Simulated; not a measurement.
# Simulated STM of 1 layer of CaS on Ag(100)

Wanted: filled- and empty-state images of 1 layer of CaS on Ag(100).

Main program and level: unnamed code; plane-wave DFT, PBE-D3(BJ), built-in PAW, in the first sound run; inputs show where later runs differ.

## 1. Starting point

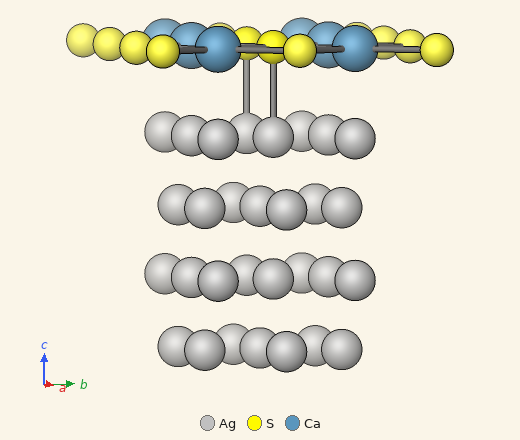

The starting structure, seen from the side, with the c axis up (silver light grey, sulfur yellow, calcium blue). 2×1×1 cells are drawn. Some periodic images of atoms are drawn too.

The cell holds 10 atoms: 8 Ag, 1 S and 1 Ca. Its edges and angles: a = 4.023 Å, b = 4.023 Å, c = 25.735 Å, α = 90.0°, β = 90.0°, γ = 90.0°. Vacuum lies along c.

## 2. Relaxing the slab

The structure is relaxed first, because levels and dipoles at a surface follow the positions of the outer atoms.

input.yaml

```yaml
crystal:
  lattice:
    - [4.02343758, 0.0, 0.0]
    - [0.0, 4.02343758, 0.0]
    - [0.0, 0.0, 25.735]
  atoms:
    - { symbol: Ag, position: [0.0, 0.5, 0.330289489] }
    - { symbol: Ag, position: [0.5, 0.0, 0.330289489] }
    - { symbol: Ag, position: [0.0, 0.0, 0.4097532543] }
    - { symbol: Ag, position: [0.5, 0.5, 0.4097532543] }
    - { symbol: Ag, position: [0.0, 0.5, 0.4892170196] }
    - { symbol: Ag, position: [0.5, 0.0, 0.4892170196] }
    - { symbol: Ag, position: [0.0, 0.0, 0.5686807849] }
    - { symbol: Ag, position: [0.5, 0.5, 0.5686807849] }
    - { symbol: S, position: [0.5, 0.5, 0.669710511] }
    - { symbol: Ca, position: [0.0, 0.0, 0.669710511] }
kpoints:
  mp_grid: { grid: [7, 7, 1] }
hamiltonian:
  xc: pbe
  dispersion: d3bj
scf:
  occupations: { method: fermi_dirac, width: 0.1 }
  convergence: { dr2_threshold: 1.0e-08 }
efield:
  axis: 3
  dipole_correction: true
  ramp_position: 0.97
  ramp_width: 0.06
relax:
  f_tol: 0.015
  max_steps: 90
  constraints: [{ sites: [0, 1, 2, 3] }]
output:
  write_potential: true
  write_density: true
  volumetric_format: npy
```

Command:

```
> dft run input.yaml --threads 4 --pin off --max-ram 6144MiB --backend cpu --events-out ev --progress --plain --runs-dir out
```

Numbers of over 12 decimals in the logs are rounded to 6 here.

Log:

```text
Engine: dft, x86_64-unknown-linux-gnu
Pseudopotentials: kind: paw
Pseudopotential: Ag, paw, valence charge 19, recommended cutoff 420 eV (normal), Ag.paw
Pseudopotential: S, paw, valence charge 6, recommended cutoff 420 eV (normal), S.paw
Pseudopotential: Ca, paw, valence charge 10, recommended cutoff 420 eV (normal), Ca.paw
Functional definition: PBE
  parameter kappa = 0.804
  parameter beta = 0.066725
  exchange = pbe_x(kappa = kappa, mu = beta*pi^2/3)
  correlation = pbe_c(beta = beta)
Crystal: 10 atoms, lattice volume = 416.599 Å³
Basis set: ecut = 420 eV, 8175 PW (Γ), exchange–correlation on 54×54×360 points (8 copies of the dense FFT grid, shifted against one another)
Bands: 101, of which v1, the nominal top of the filled ones, is band 84 counted from 1 (83 counted from 0)
Symmetry: 8 space group operations
Space group: P4mm (ITA 99), of the structure as read, at distance tolerance 7.5e-5 Å
k-points: 10 of 49
Non-local potential: Ag, projectors of the file, l = 0: 3, l = 1: 2, l = 2: 2, l = 3: 1
Non-local potential: S, projectors of the file, l = 0: 2, l = 1: 2, l = 2: 2
Non-local potential: Ca, projectors of the file, l = 0: 3, l = 1: 2, l = 2: 2
PAW form: soft (Blöchl's): semilocal exchange-correlation on the pseudo side does not see the compensation charge
PAW one-centre angular grid: Ag, 590 points (default); XC on 64 Gauss nodes
PAW one-centre angular grid: S, 110 points (default); XC on 64 Gauss nodes
PAW one-centre angular grid: Ca, 110 points (default); XC on 64 Gauss nodes
Initial density: superposition of atomic densities (neutral atoms: chi_scale 0, normalization atom), corrected by the library's trained network
Initial wavefunctions: pseudopotential atomic-orbital guess
Functional: x = pbe(κ = 0.804, μ = 0.219515), c = pbe(β = 0.066725)
SCF iter   1: F=—  HF=-63449.402341 eV  |F-HF|=—  |Δ(HF+E_count)|=         —  Δρ=1.61e-3  dr2=1.36e-1  ethr=1.77e-3  p=0.110 e·Å  D=4.79e-2 V/Å  ΔV_dip=-1.23 eV  dr2_dipole=6.40e-2  V_vac-E_F(+/−)=3.01/4.24 eV  ⟨swp⟩=9.4  Hψ=4608  notcnv=0  defer=19
efield: sawtooth ramp at fractional position 0.9700 (set: `efield.ramp_position`, or a place that a band, a saddle search or an elastic batch's reference lends), width 0.0600; the density the first Hamiltonian is built on has a dipole p = 0.110 e·Å; the dipole correction subtracts the counter field D = 4.79e-2 V/Å, which shifts the + side's vacuum level by -1.23 eV against the − side's; the planar-averaged density in the ramp window peaks in size at 9.7e-6 e/Å³
preconditioner: auto → LDOS  [metal: Δε(μ)=0.152 eV  Ē_g=9.295 eV  σ=0.100 eV  W_gap=0.35  n_scr=106 (ndim 8)  ℏωp=18.4 eV  f_vac=0.538  D(μ)=2.24/eV (n_scr^D=8)  β→1.0]
SCF iter   2: F=—  HF=-63449.412328 eV  |F-HF|=—  |Δ(HF+E_count)|=   9.99e-3  Δρ=1.78e-3  dr2=2.53e-2  ethr=8.12e-5  p=0.124 e·Å  D=5.38e-2 V/Å  ΔV_dip=-1.38 eV  dr2_dipole=3.02e-3  V_vac-E_F(+/−)=2.87/4.25 eV  ⟨swp⟩=2.0  Hψ=1704  notcnv=0  defer=49
SCF iter   3: F=—  HF=-63449.408063 eV  |F-HF|=—  |Δ(HF+E_count)|=   4.26e-3  Δρ=5.36e-4  dr2=1.27e-3  ethr=1.51e-5  p=0.122 e·Å  D=5.28e-2 V/Å  ΔV_dip=-1.36 eV  dr2_dipole=2.91e-5  V_vac-E_F(+/−)=2.90/4.26 eV  ⟨swp⟩=2.0  Hψ=1661  notcnv=0  defer=49
SCF iter   4: F=—  HF=-63449.407850 eV  |F-HF|=—  |Δ(HF+E_count)|=   2.13e-4  Δρ=2.29e-4  dr2=2.12e-4  ethr=7.56e-7  p=0.121 e·Å  D=5.25e-2 V/Å  ΔV_dip=-1.35 eV  dr2_dipole=5.35e-6  V_vac-E_F(+/−)=2.91/4.26 eV  ⟨swp⟩=2.4  Hψ=1848  notcnv=0  defer=49
SCF iter   5: F=—  HF=-63449.407821 eV  |F-HF|=—  |Δ(HF+E_count)|=   2.88e-5  Δρ=5.47e-5  dr2=1.67e-5  ethr=1.26e-7  p=0.121 e·Å  D=5.25e-2 V/Å  ΔV_dip=-1.35 eV  dr2_dipole=1.28e-7  V_vac-E_F(+/−)=2.90/4.26 eV  ⟨swp⟩=2.4  Hψ=1812  notcnv=0  defer=49
SCF iter   6: F=—  HF=-63449.407727 eV  |F-HF|=—  |Δ(HF+E_count)|=   9.41e-5  Δρ=2.76e-5  dr2=3.76e-6  ethr=9.92e-9  p=0.121 e·Å  D=5.26e-2 V/Å  ΔV_dip=-1.35 eV  dr2_dipole=4.41e-8  V_vac-E_F(+/−)=2.90/4.25 eV  ⟨swp⟩=2.6  Hψ=1846  notcnv=0  defer=49
SCF iter   7: F=—  HF=-63449.408030 eV  |F-HF|=—  |Δ(HF+E_count)|=   3.03e-4  Δρ=7.45e-6  dr2=4.16e-7  ethr=2.24e-9  p=0.121 e·Å  D=5.26e-2 V/Å  ΔV_dip=-1.35 eV  dr2_dipole=2.54e-8  V_vac-E_F(+/−)=2.90/4.25 eV  ⟨swp⟩=2.0  Hψ=1443  notcnv=0  defer=48
SCF iter   8: F=—  HF=-63449.408030 eV  |F-HF|=—  |Δ(HF+E_count)|=   1.59e-7  Δρ=2.48e-6  dr2=3.87e-8  ethr=2.48e-10  p=0.121 e·Å  D=5.26e-2 V/Å  ΔV_dip=-1.35 eV  dr2_dipole=1.95e-9  V_vac-E_F(+/−)=2.90/4.25 eV  ⟨swp⟩=2.0  Hψ=1448  notcnv=0  defer=48
SCF iter   9: F=-63449.408030 eV  HF=-63449.408030 eV  |F-HF|=3.01e-9  |Δ(HF+E_count)|=   2.13e-8  Δρ=8.63e-7  dr2=3.76e-9  ethr=5.95e-12  p=0.121 e·Å  D=5.25e-2 V/Å  ΔV_dip=-1.35 eV  dr2_dipole=7.60e-10  V_vac-E_F(+/−)=2.90/4.25 eV  ⟨swp⟩=9.0  Hψ=6234  notcnv=0
SCF 1 converged in 9 iterations: F = -63449.408030 eV  dr2 = 3.76e-9
  greatest PAW one-centre occupation: 1.000 electrons in one spin orbital (limit 2), on the Ag atom at site 5 (counted from 0), in its partial waves of l = 0
relax step   1: F+E_penalty+E_count = -63449.40803007 eV  Δ(F+E_penalty+E_count) = +0.000e0 eV  max|allowed force component| = 1.485e0 eV/Å  Δτ_max = 0.0000 Å  (9 SCF iters, accepted)
Initial density: handed on by an earlier stage of this run
Initial wavefunctions: those handed on with the density
iter 1 solved again at ethr=1.26e-4 eV; its pass at ethr=3.10e-3 eV (dr2=2.11e-1 eV) is discarded
SCF iter   1: F=—  HF=-63449.706693 eV  |F-HF|=—  |Δ(HF+E_count)|=         —  Δρ=4.40e-3  dr2=1.94e-1  ethr=1.26e-4  p=0.121 e·Å  D=5.25e-2 V/Å  ΔV_dip=-1.35 eV  dr2_dipole=3.76e-2  V_vac-E_F(+/−)=2.95/4.30 eV  ⟨swp⟩=1.6  Hψ=3708  notcnv=0  defer=52
efield: sawtooth ramp at fractional position 0.9700 (set: `efield.ramp_position`, or a place that a band, a saddle search or an elastic batch's reference lends), width 0.0600; the density the first Hamiltonian is built on has a dipole p = 0.121 e·Å; the dipole correction subtracts the counter field D = 5.25e-2 V/Å, which shifts the + side's vacuum level by -1.35 eV against the − side's; the planar-averaged density in the ramp window peaks in size at 2.1e-6 e/Å³
preconditioner: auto → LDOS  [metal: Δε(μ)=0.200 eV  Ē_g=9.187 eV  σ=0.100 eV  W_gap=0.43  n_scr=106 (ndim 8)  ℏωp=18.4 eV  f_vac=0.534  D(μ)=2.24/eV (n_scr^D=8)  β→1.0]
SCF iter   2: F=—  HF=-63449.721162 eV  |F-HF|=—  |Δ(HF+E_count)|=   1.45e-2  Δρ=4.36e-3  dr2=2.08e-1  ethr=1.15e-4  p=0.060 e·Å  D=2.60e-2 V/Å  ΔV_dip=-0.67 eV  dr2_dipole=4.35e-3  V_vac-E_F(+/−)=3.60/4.27 eV  ⟨swp⟩=3.0  Hψ=2105  notcnv=0  defer=54
[...]
SCF iter   6: F=—  HF=-63449.700731 eV  |F-HF|=—  |Δ(HF+E_count)|=   1.41e-5  Δρ=3.27e-5  dr2=8.32e-6  ethr=8.08e-8  p=0.093 e·Å  D=4.03e-2 V/Å  ΔV_dip=-1.04 eV  dr2_dipole=2.38e-6  V_vac-E_F(+/−)=3.22/4.25 eV  ⟨swp⟩=2.2  Hψ=1668  notcnv=0  defer=48
SCF iter   7: F=—  HF=-63449.701011 eV  |F-HF|=—  |Δ(HF+E_count)|=   2.81e-4  Δρ=1.30e-5  dr2=9.53e-7  ethr=4.95e-9  p=0.093 e·Å  D=4.03e-2 V/Å  ΔV_dip=-1.04 eV  dr2_dipole=2.56e-7  V_vac-E_F(+/−)=3.22/4.25 eV  ⟨swp⟩=2.0  Hψ=1526  notcnv=0  defer=48
SCF iter   8: F=—  HF=-63449.701012 eV  |F-HF|=—  |Δ(HF+E_count)|=   4.20e-7  Δρ=3.57e-6  dr2=4.86e-8  ethr=5.67e-10  p=0.093 e·Å  D=4.03e-2 V/Å  ΔV_dip=-1.04 eV  dr2_dipole=8.23e-9  V_vac-E_F(+/−)=3.22/4.25 eV  ⟨swp⟩=2.0  Hψ=1433  notcnv=0  defer=48
SCF iter   9: F=-63449.701012 eV  HF=-63449.701012 eV  |F-HF|=5.10e-9  |Δ(HF+E_count)|=   3.91e-8  Δρ=1.54e-6  dr2=9.83e-9  ethr=5.95e-12  p=0.093 e·Å  D=4.02e-2 V/Å  ΔV_dip=-1.04 eV  dr2_dipole=8.42e-10  V_vac-E_F(+/−)=3.22/4.25 eV  ⟨swp⟩=9.0  Hψ=6390  notcnv=0
SCF 3 converged in 9 iterations: F = -63449.701012 eV  dr2 = 9.83e-9
relax step   3: F+E_penalty+E_count = -63449.70101170 eV  Δ(F+E_penalty+E_count) = -3.904e-2 eV  max|allowed force component| = 4.223e-2 eV/Å  Δτ_max = 0.1990 Å  (9 SCF iters, accepted)
SCF iter   1: F=—  HF=-63449.701486 eV  |F-HF|=—  |Δ(HF+E_count)|=         —  Δρ=4.00e-4  dr2=2.01e-3  ethr=9.32e-6  p=0.093 e·Å  D=4.02e-2 V/Å  ΔV_dip=-1.04 eV  dr2_dipole=7.15e-4  V_vac-E_F(+/−)=3.22/4.26 eV  ⟨swp⟩=3.0  Hψ=2067  notcnv=0  defer=46
efield: sawtooth ramp at fractional position 0.9700 (set: `efield.ramp_position`, or a place that a band, a saddle search or an elastic batch's reference lends), width 0.0600; the density the first Hamiltonian is built on has a dipole p = 0.093 e·Å; the dipole correction subtracts the counter field D = 4.02e-2 V/Å, which shifts the + side's vacuum level by -1.04 eV against the − side's; the planar-averaged density in the ramp window peaks in size at 1.9e-6 e/Å³
preconditioner: auto → LDOS  [metal: Δε(μ)=0.162 eV  Ē_g=9.161 eV  σ=0.100 eV  W_gap=0.36  n_scr=106 (ndim 8)  ℏωp=18.4 eV  f_vac=0.527  D(μ)=2.28/eV (n_scr^D=8)  β→1.0]
SCF iter   2: F=—  HF=-63449.701524 eV  |F-HF|=—  |Δ(HF+E_count)|=   3.84e-5  Δρ=3.85e-4  dr2=1.41e-3  ethr=1.20e-6  p=0.088 e·Å  D=3.83e-2 V/Å  ΔV_dip=-0.98 eV  dr2_dipole=3.40e-5  V_vac-E_F(+/−)=3.27/4.25 eV  ⟨swp⟩=2.0  Hψ=1931  notcnv=0  defer=46
SCF iter   3: F=—  HF=-63449.701250 eV  |F-HF|=—  |Δ(HF+E_count)|=   2.75e-4  Δρ=1.44e-4  dr2=1.22e-4  ethr=8.36e-7  p=0.087 e·Å  D=3.79e-2 V/Å  ΔV_dip=-0.98 eV  dr2_dipole=2.97e-6  V_vac-E_F(+/−)=3.28/4.25 eV  ⟨swp⟩=2.0  Hψ=1767  notcnv=0  defer=46
SCF iter   4: F=—  HF=-63449.701232 eV  |F-HF|=—  |Δ(HF+E_count)|=   1.83e-5  Δρ=3.88e-5  dr2=6.41e-6  ethr=7.26e-8  p=0.087 e·Å  D=3.78e-2 V/Å  ΔV_dip=-0.97 eV  dr2_dipole=5.24e-7  V_vac-E_F(+/−)=3.28/4.25 eV  ⟨swp⟩=2.1  Hψ=1806  notcnv=0  defer=46
SCF iter   5: F=—  HF=-63449.701494 eV  |F-HF|=—  |Δ(HF+E_count)|=   2.63e-4  Δρ=8.68e-6  dr2=5.38e-7  ethr=3.82e-9  p=0.087 e·Å  D=3.78e-2 V/Å  ΔV_dip=-0.97 eV  dr2_dipole=3.26e-10  V_vac-E_F(+/−)=3.28/4.25 eV  ⟨swp⟩=3.0  Hψ=1919  notcnv=0  defer=46
SCF iter   6: F=—  HF=-63449.701494 eV  |F-HF|=—  |Δ(HF+E_count)|=   5.63e-8  Δρ=3.01e-6  dr2=1.12e-7  ethr=3.20e-10  p=0.087 e·Å  D=3.77e-2 V/Å  ΔV_dip=-0.97 eV  dr2_dipole=1.94e-8  V_vac-E_F(+/−)=3.28/4.25 eV  ⟨swp⟩=2.0  Hψ=1439  notcnv=0  defer=46
SCF iter   7: F=-63449.701494 eV  HF=-63449.701494 eV  |F-HF|=4.20e-9  |Δ(HF+E_count)|=   6.46e-8  Δρ=9.49e-7  dr2=7.93e-9  ethr=5.95e-12  p=0.087 e·Å  D=3.77e-2 V/Å  ΔV_dip=-0.97 eV  dr2_dipole=9.55e-10  V_vac-E_F(+/−)=3.28/4.25 eV  ⟨swp⟩=7.2  Hψ=6414  notcnv=0
SCF 4 converged in 7 iterations: F = -63449.701494 eV  dr2 = 7.93e-9
relax step   4: F+E_penalty+E_count = -63449.70149448 eV  Δ(F+E_penalty+E_count) = -4.828e-4 eV  max|allowed force component| = 9.967e-3 eV/Å  Δτ_max = 0.0199 Å  (7 SCF iters, accepted)
NSCF: frozen V_eff on 10 k-points
the band table was solved once a step of the walk had ended and its energy, with any forces and stress, was formed, with the checks that follow a solve (5122 applications of the Hamiltonian). They found nothing against the state; the energy, forces and stress were not computed again (output.eigenvalues in the input reference)
WARN: The output density's exchange-correlation potential varies sharply where the density is thin. Do not read a vacuum level from v_tot or v_xc, or from such a field of the output density. On a cell that repeats whose density bears no net charge and no dipole along the vacuum's axis use v_es (v_loc + v_h of the components); under efield.dipole_correction with no amplitude use v_es + v_field, which holds any externa [...]
SCF converged after 7 iterations
Free energy (F): -63449.701494 eV
Harris-Foulkes:  -63449.701494 eV  (|F-HF|=4.20e-9)
Internal energy: -63449.623980 eV  (E = F + TS)
E sigma→0 (E₀):  -63449.662737 eV
Entropy (-TS):   -0.077515 eV (-7.751 meV/atom)
Fermi energy:    4.413946 eV
Dipole field:    D = 0.037741 V/Å  (p = 0.086890 e·Å, saw-weighted, corrected)
Work function:   Φ+ = 3.2813 eV   Φ− = 4.2526 eV
Levels:          The Fermi level and band energies are counted from a zero that moves with the ramp; work functions are not
--- Per-component energies (eV) ---
  E_band       = -4009.152654
  E_kinetic    = 4605.323620
  E_local      = -281103.724546  (includes V_loc(G=0)·N_el)
  E_nonlocal   = 732.155488
  E_hartree    = 138627.111708
  E_xc         = -1713.260761
  E_vxc        = -2137.552498  (∫ρ·V_xc dr)
  E_paw        = -32675.983549  (= ΣΔE_a)
  E_vpaw       = -3364.002697  (= ΣTr[D̂ρ^β])
  E_aug_tail   = 0.002493  (compensation charges beyond the density's cutoff)
  E_efield     = 0.001640  (sawtooth field / dipole correction)
  E_vefield    = 4.435957  (∫n·V_field dr)
  E_ewald      = 108083.039025
  E_disp       = -4.289098  (pairwise vdW)
  E_smearing   = -0.077515  (= −TS)
  E_closure    = 0.000000  (closes the sum)
  Σ components = -63449.701494   (vs F -63449.701494, Δ=0.00e0)
--- Forces (eV/Å), atoms counted from 1 ---
  atom   1  Ag     0.00000000     0.00000000    -0.09005078
  atom   2  Ag     0.00000000     0.00000000    -0.09005078
  atom   3  Ag    -0.00000000     0.00000000     0.05795364
  atom   4  Ag    -0.00000000     0.00000000     0.11970889
  atom   5  Ag    -0.00000000     0.00000000     0.00396102
  atom   6  Ag     0.00000000     0.00000000     0.00396102
  atom   7  Ag     0.00000000     0.00000000    -0.00469723
  atom   8  Ag     0.00000000     0.00000000    -0.00836117
  atom   9  S     -0.00000000     0.00000000    -0.00232523
  atom  10  Ca    -0.00000000     0.00000000     0.00996658
  max |Σ_I F_I| component: 6.60e-5 eV/Å
--- Band table (eV; the first three rows and the last of 10) ---
  k-point 0: bands = [... 80 lower, 2.4215, 2.6645, 2.6645, 4.4426, 5.6055, 5.9104, 6.8978, 6.8978, ... 13 higher]
  k-point 1: bands = [... 80 lower, 2.1556, 2.5268, 2.7529, 4.6834, 5.7107, 5.9585, 6.3409, 7.0362, ... 13 higher]
  k-point 2: bands = [... 80 lower, 2.0606, 2.2572, 3.2921, 3.7339, 5.0325, 5.4514, 6.7658, 6.9078, ... 13 higher]
  k-point 9: bands = [... 80 lower, 2.8144, 3.3557, 4.2170, 4.2715, 4.5807, 4.8177, 4.8686, 5.7119, ... 13 higher]
--- Relaxed structure (4 steps of the walk, 4 accepted, 0 SCFs on fresh bases) ---
  F+E_penalty+E_count = -63449.70149448 eV   max|allowed force component| = 9.967e-3 eV/Å
  atoms:
    - { symbol: Ag, position: [0.0, 0.5, 0.330289489] }
    - { symbol: Ag, position: [0.5, 0.0, 0.330289489] }
    - { symbol: Ag, position: [0.0, 0.0, 0.409753] }
    - { symbol: Ag, position: [0.5, 0.5, 0.409753] }
    - { symbol: Ag, position: [0, 0.5, 0.490561] }
    - { symbol: Ag, position: [0.5, 0.0, 0.490561] }
    - { symbol: Ag, position: [0, 0.0, 0.564986] }
    - { symbol: Ag, position: [0.5, 0.5, 0.581349] }
    - { symbol: S, position: [0.5, 0.5, 0.684350] }
    - { symbol: Ca, position: [0, 0.0, 0.678681] }
```

Wall time 47 s (4 threads of Intel Xeon Platinum 8375C at 2.90GHz (Ice Lake), shared host); peak memory 1.3 GiB; 2.9 min of CPU time.

Step by step:

| step | energy less that of the first step (eV) | largest force component (eV/Å) |
| --- | --- | --- |
| 1 | 0.0000 | 1.4846 |
| 2 | -0.2539 | 0.2455 |
| 3 | -0.2930 | 0.0422 |
| 4 | -0.2935 | 0.0100 |

The run keeps the 8 symmetry operations that it works with, so distortions that break them were not tested.

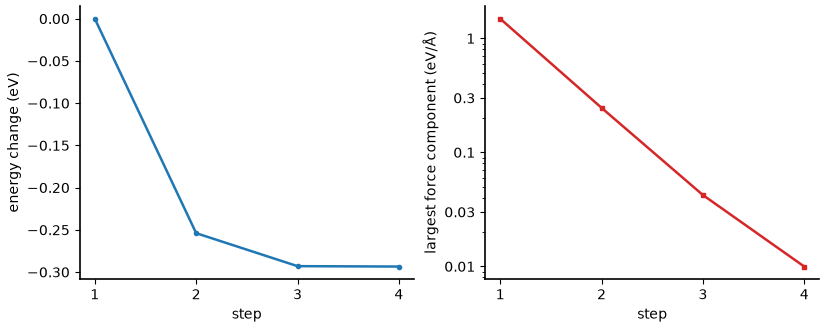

Energy and largest force along the relaxation.

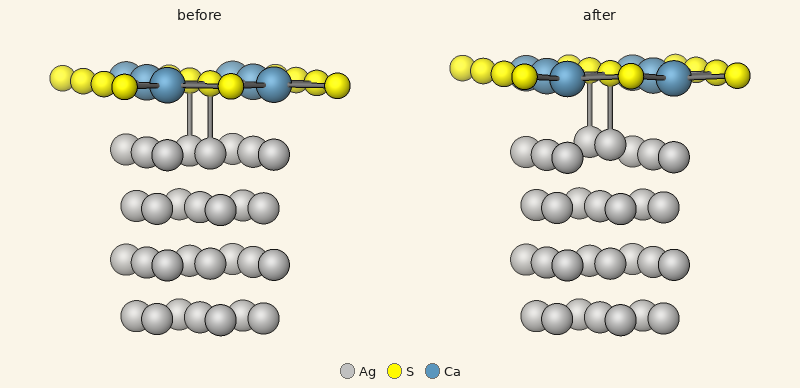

Before and after, at one scale.

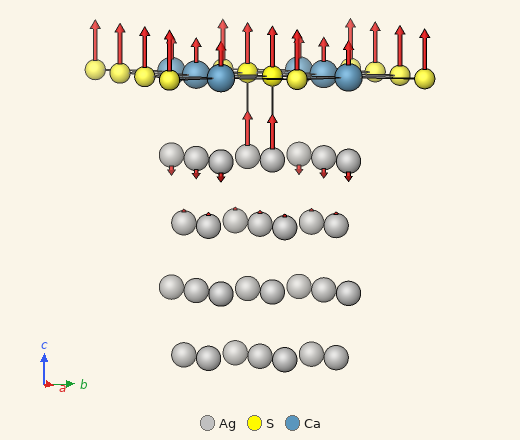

Displacements in the relaxation, exaggerated; the longest in the cell stands for 0.38 Å. 2×1×1 cells are drawn. Some periodic images of atoms are drawn too.

The atoms that moved most (Å):

```csv
atom,dx,dy,dz,length
S9,0.000,0.000,0.377,0.377
Ag8,0.000,0.000,0.326,0.326
Ca10,0.000,0.000,0.231,0.231
Ag7,0.000,0.000,-0.095,0.095
Ag5,0.000,0.000,0.035,0.035
Ag6,0.000,0.000,0.035,0.035
```

Numbers from this step:

```yaml
energy_at_zero_smearing: -63449.6627 eV
work_function_upper_face: 3.281 eV
work_function_lower_face: 4.253 eV
dipole_along_the_normal: 0.08689 e·Å
step_between_the_vacuum_levels: -0.9713 eV
```

The relaxation took 4 steps and lowered the energy by 0.29 eV; the largest force on the free atoms ends at 0.0100 eV/Å.

The work function of the upper face is 3.28 eV.

(Part 1 of 3 ends here.)

[Logs are printed without paths, hosts, clocks, repeated set-up lines and the standing remarks that a program may print on its own settings, such as how far it seeks lower states.]

[Hosts, paths, dates, database ids (printed as entryN), source tags and the programs' standing remarks are cut or masked in the printed files.]
